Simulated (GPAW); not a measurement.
## Run report: CHO2, calculation of the molecule and its ions (part 1 of 2)

System: CHO2, multiplicity 2, SMILES [O]C=O.
Method: RPBE/dzp, UKS, scalar-relativistic datasets (GPAW 26.7.0).

The geometry comes from this level: PBE0-D4/def2-TZVP.

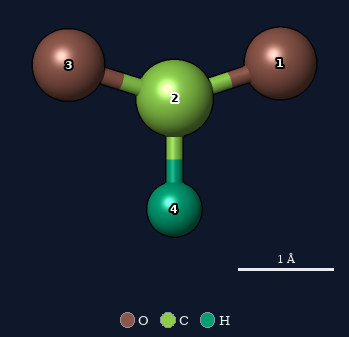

Fig. 1: The structure as given in the input (ball-and-stick view, seen at a tilt; atoms are numbered from 1 in the order of the input). Bond lengths as drawn: C–H 1.17 Å and C–O 1.21 Å.

Input (run.py):
```python
import numpy as np
from ase import Atoms
from ase.units import Bohr
from gpaw import GPAW

positions_bohr = np.array(
              [[ -2.152587,   0.075967,   0.910659],
               [ -0.008504,  -0.184626,   0.134171],
               [  1.917127,  -1.427121,   0.260782],
               [  0.349221,   1.422208,  -1.344162]])
system = Atoms(['O', 'C', 'O', 'H'], positions=positions_bohr * Bohr)
system.center(vacuum=4.5)

energies = {}
for name, charge, unpaired in [('neutral', 0, 1), ('oxidised', 1, 0)]:
    system.set_initial_magnetic_moments([unpaired / len(system)] * len(system))
    gpaw_calc = GPAW(mode='lcao',
                     basis='dzp',
                     h=0.22,
                     xc='RPBE',
                     charge=charge,
                     occupations={'name': 'fermi-dirac', 'width': 0.01, 'fixmagmom': unpaired > 0},
                     maxiter=100,
                     symmetry='off',
                     txt='-')
    system.calc = gpaw_calc
    energies[name] = system.get_potential_energy()
    print(f'{name:10} {energies[name]:12.5f} eV')

ip = energies['oxidised'] - energies['neutral']
print(f'Vertical IP = {ip:.3f} eV')
```

Hardware: 1 thread of Arm Neoverse V2, 24 GiB of memory available, shared host.

Launched with:
```bash
python3 -u run.py | tee run.out
```

What the program printed:
```
__  _  _
 | _ |_)|_||  |
 |__||  | ||/\| - 26.7.0

units:  Angstrom and eV
cores:  1
OpenMP: False

Versions:
  Python: 3.12.14
  ASE:    3.29.0
  Numpy:  2.5.5
  Scipy:  1.18.1
  Libxc:  7.0.0

        _gpaw.cpython-312-aarch64-linux-gnu.so

Input parameters:
  mode=LCAO(),
  basis={'default': 'dzp'},
  charge=0.0,
  h=0.22,
  maxiter=100,
  occupations=Occupations(name='fermi-dirac', width=0.01, fixmagmom=True),
  symmetry=Symmetry(point_group=False, time_reversal=False),
  xc=XC(name='RPBE')
       .--------------------------.
      /|                          |
     / |                          |
    /  |                          |
   /   |                          |
  /    |                          |
 *     |                          |
 |     |                          |
 |     |                          |
 |     |       O  C               |
 |     |           HO             |
 |     |                          |
 |     |                          |
 |     .--------------------------.
 |    /                          /
 |   /                          /
 |  /                          /
 | /                          /
 |/                          /
 *--------------------------*

Atoms  # Å, Bohr magnetons
|   | symbol |        x |        y |        z |    initial magnetic moments |
|---|--------|----------|----------|----------|-----------------------------|
| 0 |      O | 4.500000 | 5.295400 | 5.693200 | ( 0.0000,  0.0000,  0.2500) |
| 1 |      C | 5.634600 | 5.157500 | 5.282300 | ( 0.0000,  0.0000,  0.2500) |
| 2 |      O | 6.653600 | 4.500000 | 5.349300 | ( 0.0000,  0.0000,  0.2500) |
| 3 |      H | 5.823900 | 6.007800 | 4.500000 | ( 0.0000,  0.0000,  0.2500) |

Unit cell  # Å
| periodic |         x |         y |         z |   lengths |    angles |
|----------|-----------|-----------|-----------|-----------|-----------|
|       no | 11.153600 |  0.000000 |  0.000000 | 11.153600 | 90.000000 |
|       no |  0.000000 | 10.507800 |  0.000000 | 10.507800 | 90.000000 |
|       no |  0.000000 |  0.000000 | 10.193200 | 10.193200 | 90.000000 |

Number of symmetries: 1
Symmetry operations  # r_c * U_cc + t_c -> r_c
|   | kind |            matrix            |
|---|------|------------------------------|
| 0 |  E   |  1, 0, 0,  0, 1, 0,  0, 0, 1 |

BZ-sampling:
  Number of BZ points: 1
  Number of IBZ points: 1

  Monkhorst-Pack size: [1, 1, 1]
  Monkhorst-Pack shift: [0, 0, 0]

K-points  # in reciprocal-cell coordinates
|   |                                coordinates |     weight |
|---|--------------------------------------------|------------|
| 0 | (  0.00000000,   0.00000000,   0.00000000) | 1.00000000 |

basis functions: 44
Spin-components: 2 (collinear spins)
Bands:           13
Projectors:      18
Spin-degeneracy: 1
Datatype:        <class 'float'>

  Storage: CPU
  Wave functions: 9_152 bytes (9_152 per core)

Parallelization:
  kpt:    1
  domain: 1
  band:   1

Density:
  Valence electrons: 17.0
  Components: 2
  Grid points: [52 48 48]
  Charge: 0.0  # |e|

Potential:
  Grid points: [52 48 48]

species:
  O:
    name:    Oxygen
    Z:       8.0
    valence: 6
    core:    2
    charge:  0.0  # [|e|]
    file:    O.RPBE.gz
    compensation charges:
      type: gauss
      rc: 0.21  # [Å]
      lmax: 2
    cutoffs:
      filter: 1.17  # [Å]
      core: 0.83  # [Å]
    projectors
    | kind |    occ | energy [eV] | rcut [Å] |
    |------|--------|-------------|----------|
    |   2s |  2.000 |     -24.041 |    0.688 |
    |   2p |  4.000 |      -8.984 |    0.598 |
    |    s |        |       3.170 |    0.688 |
    |    p |        |      18.228 |    0.598 |
    |    d |        |       0.000 |    0.619 |

    LCAO basis set for O:
      Name: dzp
      File: O.dzp.basis.gz
      Number of radial functions: 5
      Number of spherical harmonics: 13
        l=0, rc=4.3438 Bohr: 2s-sz confined orbital
        l=1, rc=5.3906 Bohr: 2p-sz confined orbital
        l=0, rc=2.2969 Bohr: 2s-dz split-valence wave
        l=1, rc=2.8906 Bohr: 2p-dz split-valence wave
        l=2, rc=5.3906 Bohr: d-type Gaussian polarization
      Number of RI-basis functions 0

  C:
    name:    Carbon
    Z:       6.0
    valence: 4
    core:    2
    charge:  0.0  # [|e|]
    file:    C.RPBE.gz
    compensation charges:
      type: gauss
      rc: 0.20  # [Å]
      lmax: 2
    cutoffs:
      filter: 1.14  # [Å]
      core: 1.14  # [Å]
    projectors
    | kind |    occ | energy [eV] | rcut [Å] |
    |------|--------|-------------|----------|
    |   2s |  2.000 |     -13.815 |    0.635 |
    |   2p |  2.000 |      -5.254 |    0.635 |
    |    s |        |      13.396 |    0.635 |
    |    p |        |      21.957 |    0.635 |
    |    d |        |       0.000 |    0.635 |

    LCAO basis set for C:
      Name: dzp
      File: C.dzp.basis.gz
      Number of radial functions: 5
      Number of spherical harmonics: 13
        l=0, rc=5.5469 Bohr: 2s-sz confined orbital
        l=1, rc=6.6719 Bohr: 2p-sz confined orbital
        l=0, rc=3.0312 Bohr: 2s-dz split-valence wave
        l=1, rc=3.7500 Bohr: 2p-dz split-valence wave
        l=2, rc=6.6719 Bohr: d-type Gaussian polarization
      Number of RI-basis functions 0

  H:
    name:    Hydrogen
    Z:       1.0
    valence: 1
    core:    0
    charge:  0.0  # [|e|]
    file:    H.RPBE.gz
    compensation charges:
      type: gauss
      rc: 0.15  # [Å]
      lmax: 2
    cutoffs:
      filter: 0.85  # [Å]
      core: 0.53  # [Å]
    projectors
    | kind |    occ | energy [eV] | rcut [Å] |
    |------|--------|-------------|----------|
    |   1s |  1.000 |      -6.572 |    0.476 |
    |    s |        |      20.639 |    0.476 |
    |    p |        |       0.000 |    0.476 |

    LCAO basis set for H:
      Name: dzp
      File: H.dzp.basis.gz
      Number of radial functions: 3
      Number of spherical harmonics: 5
        l=0, rc=6.4219 Bohr: 1s-sz confined orbital
        l=0, rc=3.6094 Bohr: 1s-dz split-valence wave
        l=1, rc=6.4219 Bohr: p-type Gaussian polarization
      Number of RI-basis functions 0

Reference energy: -5127.978285  # eV

eigensolver:
  <gpaw.new.lcao.eigensolver.LCAOEigensolver object at 0xffe488123410>
density mixing:
  MSR1-Mixer
  Pratt-step length: 0.05
  Maximum mixing coefficient: 0.75
  Old densities: 10
  SVD Regularization: 0.005
  Good broyden scale: 1.0
  Trust region scale: 1.0
  Backstep threshold: 4.0
  History deletion threshold: 6.0
  Fourier metric: weight=20.0, sigma=0.015

occupation numbers:
  Fixed magnetic moment: 1.000
  Fermi-Dirac:
    width: 0.0100  # eV

FastPoissonSolver using
    Stencil: 6*3+1=19 point O(h^6) finite-difference Laplacian
    FFT axes: []
    FST axes: [np.int64(1), np.int64(2), np.int64(0)]

xc functional:
  name: RPBE with 2 nearest neighbor stencil
interpolation: tri-quintic # 5. degree polynomial

       .--------------------------.
      /|                          |
     / |                          |
    /  |                          |
   /   |                          |
  /    |                          |
 *     |                          |
 |     |                          |
 |     |                          |
 |     |       O  C               |
 |     |           HO             |
 |     |                          |
 |     |                          |
 |     .--------------------------.
 |    /                          /
 |   /                          /
 |  /                          /
 | /                          /
 |/                          /
 *--------------------------*

Atoms  # Å, Bohr magnetons
|   | symbol |        x |        y |        z |    initial magnetic moments |
|---|--------|----------|----------|----------|-----------------------------|
| 0 |      O | 4.500000 | 5.295400 | 5.693200 | ( 0.0000,  0.0000,  0.2500) |
| 1 |      C | 5.634600 | 5.157500 | 5.282300 | ( 0.0000,  0.0000,  0.2500) |
| 2 |      O | 6.653600 | 4.500000 | 5.349300 | ( 0.0000,  0.0000,  0.2500) |
| 3 |      H | 5.823900 | 6.007800 | 4.500000 | ( 0.0000,  0.0000,  0.2500) |

Unit cell  # Å
| periodic |         x |         y |         z |   lengths |    angles |
|----------|-----------|-----------|-----------|-----------|-----------|
|       no | 11.153600 |  0.000000 |  0.000000 | 11.153600 | 90.000000 |
|       no |  0.000000 | 10.507800 |  0.000000 | 10.507800 | 90.000000 |
|       no |  0.000000 |  0.000000 | 10.193200 | 10.193200 | 90.000000 |

Number of symmetries: 1
Symmetry operations  # r_c * U_cc + t_c -> r_c
|   | kind |            matrix            |
|---|------|------------------------------|
| 0 |  E   |  1, 0, 0,  0, 1, 0,  0, 0, 1 |

BZ-sampling:
  Number of BZ points: 1
  Number of IBZ points: 1

  Monkhorst-Pack size: [1, 1, 1]
  Monkhorst-Pack shift: [0, 0, 0]

K-points  # in reciprocal-cell coordinates
|   |                                coordinates |     weight |
|---|--------------------------------------------|------------|
| 0 | (  0.00000000,   0.00000000,   0.00000000) | 1.00000000 |

basis functions: 44
Spin-components: 2 (collinear spins)
Bands:           13
Projectors:      18
Spin-degeneracy: 1
Datatype:        <class 'float'>

  Storage: CPU
  Wave functions: 9_152 bytes (9_152 per core)

Parallelization:
  kpt:    1
  domain: 1
  band:   1

Density:
  Valence electrons: 17.0
  Components: 2
  Grid points: [52 48 48]
  Charge: 0.0  # |e|

Potential:
  Grid points: [52 48 48]

species:
  O:
    name:    Oxygen
    Z:       8.0
    valence: 6
    core:    2
    charge:  0.0  # [|e|]
    file:    O.RPBE.gz
    compensation charges:
      type: gauss
      rc: 0.21  # [Å]
      lmax: 2
    cutoffs:
      filter: 1.17  # [Å]
      core: 0.83  # [Å]
    projectors
    | kind |    occ | energy [eV] | rcut [Å] |
    |------|--------|-------------|----------|
    |   2s |  2.000 |     -24.041 |    0.688 |
    |   2p |  4.000 |      -8.984 |    0.598 |
    |    s |        |       3.170 |    0.688 |
    |    p |        |      18.228 |    0.598 |
    |    d |        |       0.000 |    0.619 |

    LCAO basis set for O:
      Name: dzp
      File: O.dzp.basis.gz
      Number of radial functions: 5
      Number of spherical harmonics: 13
        l=0, rc=4.3438 Bohr: 2s-sz confined orbital
        l=1, rc=5.3906 Bohr: 2p-sz confined orbital
        l=0, rc=2.2969 Bohr: 2s-dz split-valence wave
        l=1, rc=2.8906 Bohr: 2p-dz split-valence wave
        l=2, rc=5.3906 Bohr: d-type Gaussian polarization
      Number of RI-basis functions 0

  C:
    name:    Carbon
    Z:       6.0
    valence: 4
    core:    2
    charge:  0.0  # [|e|]
    file:    C.RPBE.gz
    compensation charges:
      type: gauss
      rc: 0.20  # [Å]
      lmax: 2
    cutoffs:
      filter: 1.14  # [Å]
      core: 1.14  # [Å]
    projectors
    | kind |    occ | energy [eV] | rcut [Å] |
    |------|--------|-------------|----------|
    |   2s |  2.000 |     -13.815 |    0.635 |
    |   2p |  2.000 |      -5.254 |    0.635 |
    |    s |        |      13.396 |    0.635 |
    |    p |        |      21.957 |    0.635 |
    |    d |        |       0.000 |    0.635 |

    LCAO basis set for C:
      Name: dzp
      File: C.dzp.basis.gz
      Number of radial functions: 5
      Number of spherical harmonics: 13
        l=0, rc=5.5469 Bohr: 2s-sz confined orbital
        l=1, rc=6.6719 Bohr: 2p-sz confined orbital
        l=0, rc=3.0312 Bohr: 2s-dz split-valence wave
        l=1, rc=3.7500 Bohr: 2p-dz split-valence wave
        l=2, rc=6.6719 Bohr: d-type Gaussian polarization
      Number of RI-basis functions 0

  H:
    name:    Hydrogen
    Z:       1.0
    valence: 1
    core:    0
    charge:  0.0  # [|e|]
    file:    H.RPBE.gz
    compensation charges:
      type: gauss
      rc: 0.15  # [Å]
      lmax: 2
    cutoffs:
      filter: 0.85  # [Å]
      core: 0.53  # [Å]
    projectors
    | kind |    occ | energy [eV] | rcut [Å] |
    |------|--------|-------------|----------|
    |   1s |  1.000 |      -6.572 |    0.476 |
    |    s |        |      20.639 |    0.476 |
    |    p |        |       0.000 |    0.476 |

    LCAO basis set for H:
      Name: dzp
      File: H.dzp.basis.gz
      Number of radial functions: 3
      Number of spherical harmonics: 5
        l=0, rc=6.4219 Bohr: 1s-sz confined orbital
        l=0, rc=3.6094 Bohr: 1s-dz split-valence wave
        l=1, rc=6.4219 Bohr: p-type Gaussian polarization
      Number of RI-basis functions 0

Reference energy: -5127.978285  # eV

eigensolver:
  <gpaw.new.lcao.eigensolver.LCAOEigensolver object at 0xffe4805ceff0>
density mixing:
  MSR1-Mixer
  Pratt-step length: 0.05
  Maximum mixing coefficient: 0.75
  Old densities: 10
  SVD Regularization: 0.005
  Good broyden scale: 1.0
  Trust region scale: 1.0
  Backstep threshold: 4.0
  History deletion threshold: 6.0
  Fourier metric: weight=20.0, sigma=0.015

occupation numbers:
  Fixed magnetic moment: 1.000
  Fermi-Dirac:
    width: 0.0100  # eV

FastPoissonSolver using
    Stencil: 6*3+1=19 point O(h^6) finite-difference Laplacian
    FFT axes: []
    FST axes: [np.int64(1), np.int64(2), np.int64(0)]

xc functional:
  name: RPBE with 2 nearest neighbor stencil
interpolation: tri-quintic # 5. degree polynomial

Initialization done in: 2.344 s

convergence criteria:
- Maximum [total energy] change in last 3 cyles: 0.0005 eV / valence electron
- Maximum integral of absolute [dens]ity change: 0.0001 electrons / valence electron
- Maximum integral of absolute [eigenst]ate change: 4e-08 eV^2 / valence electron
maximum number of iterations: 100

SCF iterations
|iter     |     time |      energy | eigst |  dens |  magmom |
|---------|----------|-------------|-------|-------|---------|
|iter:   1| 00:00:02 |  -21.712060 |      c|       |  +0.9989|
|iter:   2| 00:00:03 |  -21.554718 |      c| -0.83 |  +0.9989|
|iter:   3| 00:00:03 |  -21.249760 |      c| -0.87 |  +0.9995|
|iter:   4| 00:00:04 |  -21.284100 |      c| -1.32 |  +0.9998|
|iter:   5| 00:00:04 |  -21.290362 |      c| -1.72 |  +1.0000|
|iter:   6| 00:00:05 |  -21.290285c|      c| -2.18 |  +1.0000|
|iter:   7| 00:00:05 |  -21.290210c|      c| -2.30 |  +1.0000|
|iter:   8| 00:00:06 |  -21.290349c|      c| -2.85 |  +1.0000|
|iter:   9| 00:00:06 |  -21.290364c|      c| -3.33 |  +1.0000|
|iter:  10| 00:00:07 |  -21.290364c|      c| -3.97 |  +1.0000|
|iter:  11| 00:00:07 |  -21.290364c|      c| -4.51c|  +1.0000|

Converged in 11 steps
SCF loop duration: 5.111 s (0.465 s/step)
Energy contributions relative to reference atoms: (reference = -5127.978285)
```

Run time: the GPAW run behind this (4 atoms in its input) took 12 s (wall time) on one thread of Arm Neoverse V2. The machine was shared, so the time is rough.
